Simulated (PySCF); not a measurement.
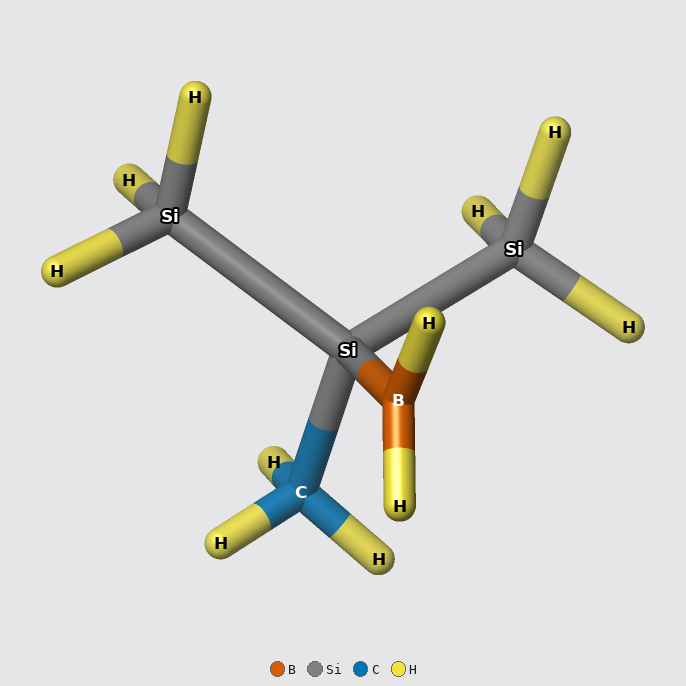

Computed geometry: GFN2-xTB optimisation. No frequency run is at hand to confirm it as a minimum. Level of theory: PBE0/def2-SVPD, gas phase (PySCF 2.14.0). Excitations: vertical, linear response.

**Give the mean static polarisability at this level.**

119.3 bohr³.

**What is the LUMO energy (Kohn–Sham orbital)?**

−2.58 eV.

**Give the HOMO energy (Kohn–Sham orbital) at this level.**

−7.99 eV.

**Estimate the brightest of the 8 lowest singlets.**

4.58 eV.

The geometry is semi-empirical. Around B, Si such bond lengths and angles can be off by a tenth of an ångström or more and by several degrees, and values that hang on the shape move with them.

The TDDFT PBE0/def2-SVPD run behind this (16 atoms in its input) took 49 s of wall time on one thread of Arm Neoverse N1, with a peak memory of 0.82 GiB. The host was shared, so the time is rough.
